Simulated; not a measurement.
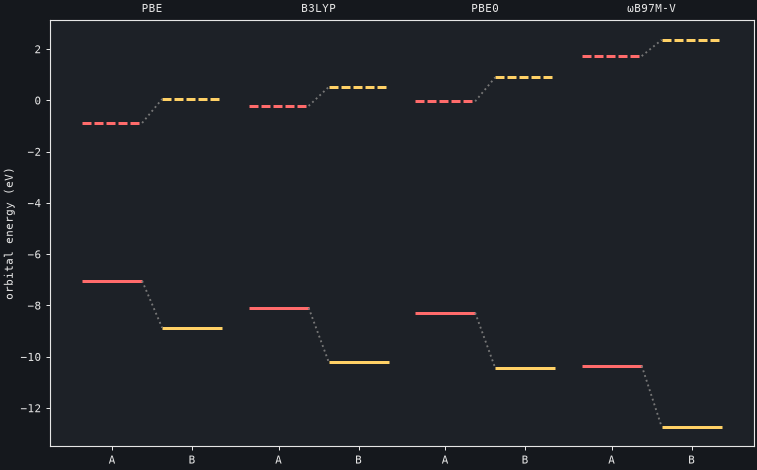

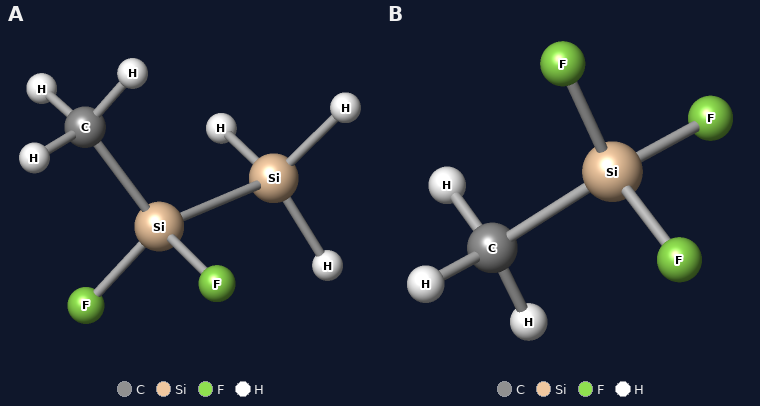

One change: A, CH₆F₂Si₂ (SMILES C[Si](F)(F)[SiH3]), becomes B, CH₃F₃Si (SMILES C[Si](F)(F)F). SiH₃ on Si is replaced by F. HOMO (solid) and LUMO (dashed) computed in def2-TZVPP at PBE0-D4/def2-TZVP geometries, both minima by their frequencies, gas phase. Empty levels above zero depend strongly on the basis.

**What does the change do to HOMO and LUMO?**

PBE: the HOMO falls by 1.83 eV, the LUMO rises by 0.93 eV, and the separation goes from 6.16 to 8.92 eV. B3LYP: the HOMO falls by 2.11 eV, the LUMO rises by 0.74 eV, and the separation goes from 7.87 to 10.71 eV. PBE0: the HOMO falls by 2.15 eV, the LUMO rises by 0.93 eV, and the separation goes from 8.24 to 11.32 eV. ωB97M-V: the HOMO falls by 2.39 eV, the LUMO rises by 0.64 eV, and the separation goes from 12.07 to 15.09 eV.

**Do the functionals agree on the effect?**

They agree on the direction for both levels; the HOMO shift lies between −2.39 and −1.83 eV and the LUMO shift between 0.64 and 0.93 eV, while the separations themselves differ by up to 6.2 eV between functionals.
